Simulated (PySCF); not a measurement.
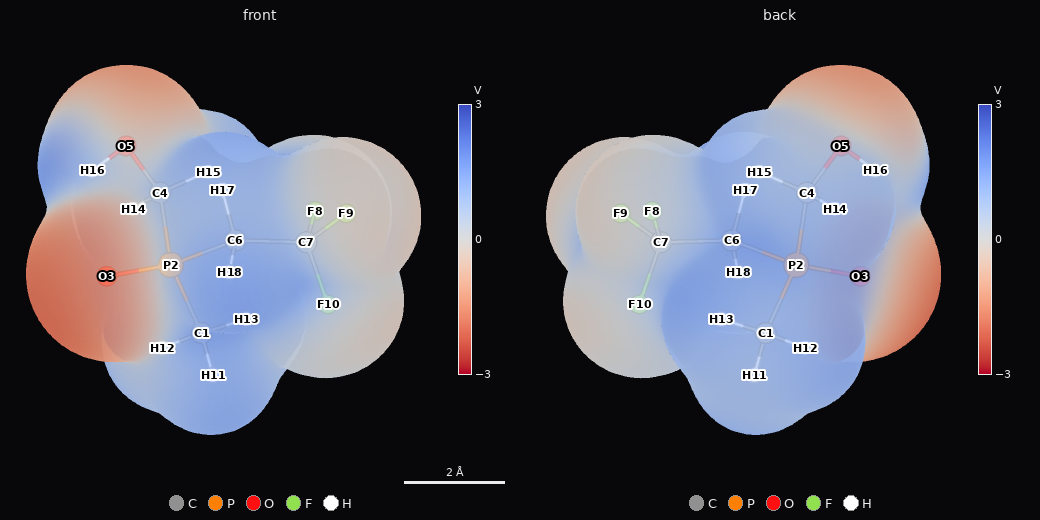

Figure 1: C4H8F3O2P. The molecular electrostatic potential painted on the density surface at 0.002 e/bohr³, seen from the front and from behind; red is negative and blue positive.

Geometry: PBE0-D3(BJ)/def2-SVP.

All numbers below come from wB97X-D/def2-SVPD, SCF density, gas phase in PySCF 2.14.0.

```xyz
18

C     0.4680   -1.8773    0.2101
P     0.5691   -0.2735   -0.6092
O     1.1500   -0.2673   -1.9953
C     1.5726    0.8606    0.4245
O     1.8016    1.9899   -0.3635
C    -1.1072    0.4771   -0.6370
C    -2.0014    0.2859    0.5536
F    -1.3701    0.5845    1.7022
F    -3.0863    1.0555    0.4861
F    -2.4185   -0.9825    0.6576
H    -0.2106   -2.5344   -0.3511
H     1.4747   -2.3199    0.2008
H     0.1105   -1.7796    1.2450
H     2.5031    0.3289    0.7142
H     1.0468    1.1532    1.3458
H     2.0078    1.6547   -1.2533
H    -0.9259    1.5525   -0.7882
H    -1.6120    0.0932   -1.5353
```

> Which sites attract a positive test charge, and which a negative one?

A positive charge is drawn to the negative regions and a negative charge to the positive ones. The most negative region (about −2.0 V, or −46 kcal/mol for a unit charge) lies over O3, the most positive (about +1.5 V, or +35 kcal/mol for a unit charge) over the C, H and P atoms. O3 is a likely acceptor of a hydrogen bond.

> How polar is the molecule by this calculation?

Its dipole moment is 2.58 D.

The TDDFT wB97X-D/def2-SVPD run behind this (18 atoms in its input) took 9.4 min (wall time) on one thread of Arm Neoverse V1, with a peak memory of 1.3 GiB. The host was shared, so the time is rough.
